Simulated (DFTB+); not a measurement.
## Energy and gradient calculation, with input and output: C3H5ClO

System: C3H5ClO.
Method: GFN2-xTB, R-SCC, dispersion built in, COSMO solvent ether (DFTB+ 25.1).

The geometry comes from this level: GFN2-xTB.

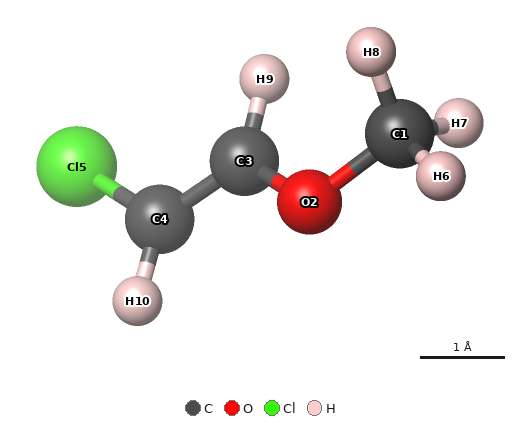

Fig. 1: The structure as given in the input (ball-and-stick view, seen at a tilt; atoms are numbered from 1 in the order of the input).

### The input (dftb_in.hsd)
```
# GFN2-XTB energy and gradient
Geometry = xyzFormat {
  <<< "mol.xyz"
}
Hamiltonian = xTB {
  Method = "GFN2-xTB"
  Solvation = Cosmo {
    Solvent = fromName {
      "ether"
    }
    RadiiScaling {
      C = 1.1
      O = 1.1
      Cl = 1.1
      H = 1.1
    }
    AngularGrid = 110
    FreeEnergyShift [kcal/mol] = 0.0
    Solver = DomainDecomposition {
      MaxMoment = 10
      Accuracy = 1e-08
    }
  }
}
Analysis {
  PrintForces = Yes
}
Options {
  WriteResultsTag = Yes
}
InputVersion = 25.1
```

### File mol.xyz
```
10

C      0.564510    -1.496320     0.582710
O     -0.330200    -0.405880     0.619910
C     -0.099560     0.567440    -0.294340
C     -0.901110     1.620260    -0.400810
Cl    -0.594380     2.857150    -1.553420
H      0.271200    -2.157030     1.396020
H      0.493380    -2.035910    -0.367190
H      1.598030    -1.169580     0.734880
H      0.770250     0.450480    -0.931020
H     -1.772120     1.769390     0.213250
```

Run as:
```bash
dftb+ > dftb.out
```

### What the program printed
```
|  DFTB+ development version (commit: a23bfb2)

Reading input file 'dftb_in.hsd'
Parser version: 14

--------------------------------------------------------------------------------

Processed input in HSD format written to 'dftb_pin.hsd'

Starting initialization...
--------------------------------------------------------------------------------
OpenMP threads:              1
Chosen random seed:          87929549
Current stacksize:           unlimited
Mode:                        Static calculation
Self consistent charges:     Yes
SCC-tolerance:                 0.100000E-04
Max. scc iterations:                    100
Shell resolved Hubbard:      Yes
Spin polarisation:           No
Nr. of up electrons:            15.000000
Nr. of down electrons:          15.000000
Periodic boundaries:         No
Electronic solver:           Relatively robust
Mixer:                       Broyden mixer
Mixing parameter:                  0.200000
Nr. of chrg. vec. in memory:            100
Max. SCC-cycles:                        100
tblite library version:      0.3.0
-> parametrization:          GFN2-xTB
-> repulsion:                Yes
-> dispersion:               Yes
-> halogen bonding:          No
-> electrostatics:           Yes
   -> isotropic:             Yes
   -> anisotropic:           Yes
   -> third-order:           Yes
Electronic temperature:              0.950045E-03 H      0.258520E-01 eV
Initial charges:             Set automatically (system chrg:   0.000E+00)
Included shells:             C:  s, p
                             O:  s, p
                            Cl:  s, p, d
                             H:  s
Solvation:                   conductor like screening model
Dielectric constant:           7.300000E+00
Free energy shift:             0.000000E+00 H      0.000000E+00 eV
Grid points:                   1.100000E+03 total           110 per atom
Solver:                      domain decomposition
SASA model:                  No
Solvated fields rescaled:    Yes
Extra options:
                             Mulliken analysis
                             Force calculation
Force type                   original

--------------------------------------------------------------------------------

***  Geometry step: 0

 iSCC Total electronic   Diff electronic      SCC error
    1   -0.17686789E+02    0.00000000E+00    0.88339802E+00
    2   -0.17707327E+02   -0.17686789E+02    0.61383154E+00
    3   -0.17710666E+02   -0.20537911E-01    0.11610143E+00
    4   -0.17713571E+02   -0.33386902E-02    0.61727191E-01
    5   -0.17712133E+02   -0.29051507E-02    0.30302419E-01
    6   -0.17712417E+02    0.14379345E-02    0.38348301E-01
    7   -0.17712382E+02   -0.28382516E-03    0.14393035E-01
    8   -0.17712426E+02    0.35486008E-04    0.33216038E-02
    9   -0.17712426E+02   -0.43974469E-04    0.11767172E-02
   10   -0.17712428E+02   -0.11384670E-06    0.77845013E-03
   11   -0.17712428E+02   -0.22806759E-05    0.46543328E-03
   12   -0.17712429E+02   -0.38415181E-06    0.37791967E-03
   13   -0.17712429E+02   -0.11870856E-06    0.58241418E-04
   14   -0.17712429E+02   -0.66122987E-06    0.14606245E-04
   15   -0.17712429E+02   -0.27888202E-06    0.13415058E-04
   16   -0.17712429E+02    0.54326510E-07    0.42002460E-05

Total Energy:                      -17.5566711269 H         -477.7413 eV
Extrapolated to 0K:                -17.5566711269 H         -477.7413 eV
Total Mermin free energy:          -17.5566711269 H         -477.7413 eV
Force related energy:              -17.5566711269 H         -477.7413 eV

Cavity information written to dftbp.cosmo

--------------------------------------------------------------------------------
--------------------------------------------------------------------------------
SCC                                    +       0.26 ( 96.1%)       0.28 ( 96.6%)
--------------------------------------------------------------------------------
Missing                                +       0.01 (  3.9%)       0.01 (  3.4%)
Total                                  =       0.27 (100.0%)       0.29 (100.0%)
--------------------------------------------------------------------------------
```

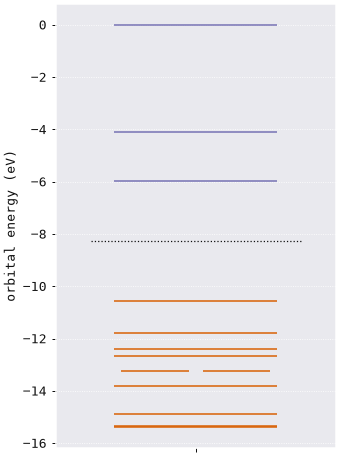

Fig. 2: Orbital energies near the frontier; the dotted line parts filled from empty levels, and levels within 0.02 eV of each other stand side by side. Highest filled −10.56 eV, lowest empty −5.98 eV, 4.58 eV apart.

### Results in brief

```json
{"quantity": "outcome", "value": "converged"}
{"quantity": "Mermin free energy", "value": "−17.556671 hartree"}
{"quantity": "solvation energy", "value": "−0.006993 hartree"}
{"quantity": "basis functions", "value": "30"}
{"quantity": "largest force", "value": "0.408 eV/Å"}
{"quantity": "HOMO", "value": "−10.56 eV"}
{"quantity": "LUMO", "value": "−5.98 eV"}
{"quantity": "dipole moment", "value": "4.86 D"}
{"quantity": "hardware", "value": "1 thread of Intel Xeon (Sapphire Rapids), 192 GiB of memory available, shared host"}
{"quantity": "peak memory", "value": "0.072 GiB"}
```

### Notes

Settings chosen away from the usual ones: angular_grid.

Timing: the DFTB+ run behind this (10 atoms in its input) took 0.34 s (wall time) on one thread of Intel Xeon Platinum 8488C (Sapphire Rapids). The machine was shared with other jobs.
